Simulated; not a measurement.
# Bands of In₂Se₃ along high-symmetry lines

A single layer of In₂Se₃ with a hexagonal cell, 6.5 Å from its lowest to its highest nuclei, with a = 4.013 Å in the plane. The plot shows bands calculated with the PBE functional (a plane-wave cutoff of 420 eV and 6 × 6 × 1 k-points). Dots are the computed points. Zero is the top of the valence band.

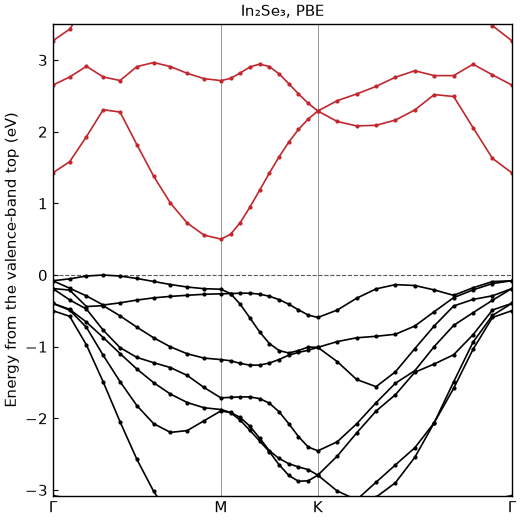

On the lines shown, the highest filled state is between Γ and M (about 30 % of the way from Γ), the lowest empty one at M. That makes an indirect gap of 0.50 eV. Vertical transitions start at 0.70 eV, at M. Spin–orbit coupling is left out.

| point | highest filled (eV) | lowest empty (eV) | difference (eV) |
| --- | --- | --- | --- |
| Γ | −0.08 | 1.43 | 1.51 |
| M | −0.20 | 0.50 | 0.70 |
| K | −0.59 | 2.29 | 2.88 |

The run (SCF and bands, PBE, In2Se3, 5 atoms, k-mesh 6×6×1, cutoff 420 eV) took 6 s on 4 threads of Arm Neoverse V2, shared host.
